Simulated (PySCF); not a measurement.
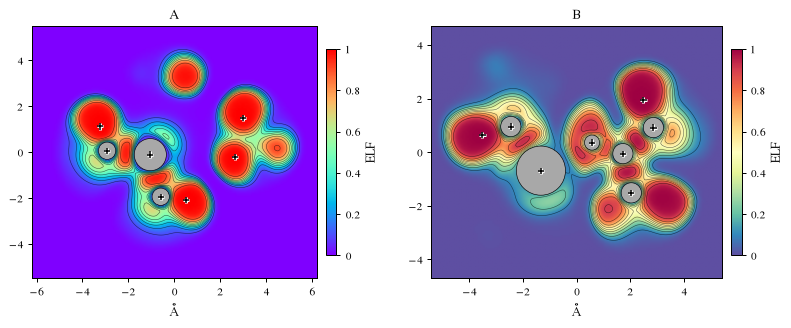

The ELF of 2 systems, each on a plane through atoms (crosses mark nuclei in the plane; grey discs cover the cores).

Computed with PBE0/def2-SVPD, SCF density, gas phase (PySCF).

System 1: C$_{8}$H$_{24}$Si$_{3}$ (SiMe2(SiMe3)2), the plane of atoms Si10, C13 and H20. Geometry: PBE0-D3(BJ)/def2-SVP.

```xyz
35

Si    0.8684    0.0047    0.4642
C     1.0956    0.0586    2.3497
H     0.1217    0.0592    2.8643
H     1.6397    0.9665    2.6569
H     1.6662   -0.8145    2.7047
C     2.5781   -0.0455   -0.3624
H     3.1753    0.8382   -0.0863
H     2.4863   -0.0630   -1.4597
H     3.1387   -0.9432   -0.0556
Si   -0.2970    1.9324   -0.2088
C    -0.9195    1.7509   -1.9849
C    -1.7745    2.2088    0.9378
C     0.8482    3.4342   -0.1085
H    -1.4174    2.6745   -2.3229
H    -1.6460    0.9271   -2.0674
H    -0.0912    1.5399   -2.6797
H    -2.4590    1.3465    0.9266
H    -1.4441    2.3621    1.9773
H    -2.3460    3.1001    0.6305
H     1.2331    3.5722    0.9143
H     1.7128    3.3175   -0.7810
H     0.3163    4.3561   -0.3970
Si   -0.3235   -1.9318   -0.1293
C    -2.1377   -1.7796    0.3808
C    -0.2234   -2.1938   -1.9989
C     0.4348   -3.4316    0.7382
H    -2.6903   -2.7032    0.1422
H    -2.6313   -0.9473   -0.1453
H    -2.2341   -1.5985    1.4631
H    -0.6520   -1.3411   -2.5477
H     0.8222   -2.3126   -2.3244
H    -0.7741   -3.1015   -2.2961
H     1.4935   -3.5561    0.4605
H     0.3825   -3.3266    1.8333
H    -0.0977   -4.3565    0.4609
```

System 2: C$_{9}$H$_{21}$GaO (Ga(OCMe2)Et3), the plane of atoms O2, C3 and C5. Geometry: PBE0-D3(BJ)/def2-SVP.

```yaml
atoms:
  - { symbol: Ga, position_ang: [-0.2501, 0.1985, -0.8544] }
  - { symbol: O, position_ang: [-0.1508, 0.0899, 1.3165] }
  - { symbol: C, position_ang: [0.3838, -0.7162, 2.0637] }
  - { symbol: C, position_ang: [0.2788, -0.5384, 3.5448] }
  - { symbol: C, position_ang: [1.1673, -1.8781, 1.5397] }
  - { symbol: H, position_ang: [-0.3113, -1.3702, 3.9634] }
  - { symbol: H, position_ang: [1.2766, -0.5938, 4.0077] }
  - { symbol: H, position_ang: [-0.2063, 0.4154, 3.7833] }
  - { symbol: H, position_ang: [2.1727, -1.5092, 1.2755] }
  - { symbol: H, position_ang: [0.7114, -2.2602, 0.6161] }
  - { symbol: H, position_ang: [1.2782, -2.6783, 2.2827] }
  - { symbol: C, position_ang: [1.7086, 0.4284, -1.2063] }
  - { symbol: C, position_ang: [1.9895, 0.9944, -2.5977] }
  - { symbol: H, position_ang: [2.2411, -0.5313, -1.0817] }
  - { symbol: H, position_ang: [2.1182, 1.1107, -0.4395] }
  - { symbol: H, position_ang: [3.0656, 1.1514, -2.7907] }
  - { symbol: H, position_ang: [1.6194, 0.3272, -3.3945] }
  - { symbol: H, position_ang: [1.4938, 1.9683, -2.7475] }
  - { symbol: C, position_ang: [-1.3741, 1.8423, -0.9144] }
  - { symbol: C, position_ang: [-0.7053, 3.0659, -0.2954] }
  - { symbol: H, position_ang: [-2.3370, 1.6366, -0.4147] }
  - { symbol: H, position_ang: [-1.6323, 2.0422, -1.9706] }
  - { symbol: H, position_ang: [-1.3345, 3.9726, -0.3385] }
  - { symbol: H, position_ang: [-0.4606, 2.8951, 0.7663] }
  - { symbol: H, position_ang: [0.2445, 3.3103, -0.8005] }
  - { symbol: C, position_ang: [-1.1368, -1.5550, -1.2545] }
  - { symbol: C, position_ang: [-2.2844, -1.9357, -0.3243] }
  - { symbol: H, position_ang: [-0.3955, -2.3731, -1.3096] }
  - { symbol: H, position_ang: [-1.5209, -1.4576, -2.2867] }
  - { symbol: H, position_ang: [-2.8035, -2.8599, -0.6342] }
  - { symbol: H, position_ang: [-1.9432, -2.0992, 0.7128] }
  - { symbol: H, position_ang: [-3.0469, -1.1410, -0.2750] }
```

Q: Match each panel to its system.

A: Panel A is system 1, C$_{8}$H$_{24}$Si$_{3}$: the plane holds Si, C and H. C–Si (1.89 Å): the ELF peaks at about 0.95 between the atoms: localised, covalent bonding. Panel B is system 2, C$_{9}$H$_{21}$GaO: the plane holds Ga, O, C and H. C–O (1.22 Å): the ELF peaks at about 0.85 between the atoms; a short, multiple covalent bond.

Cost: of two timed runs behind this (TDDFT PBE0/def2-SVPD; inputs of 32 to 35 atoms), the shorter needed 1.9 min of wall time and the longer 2 min, on 2 threads of AMD EPYC 9R45. The hosts were shared with other jobs.
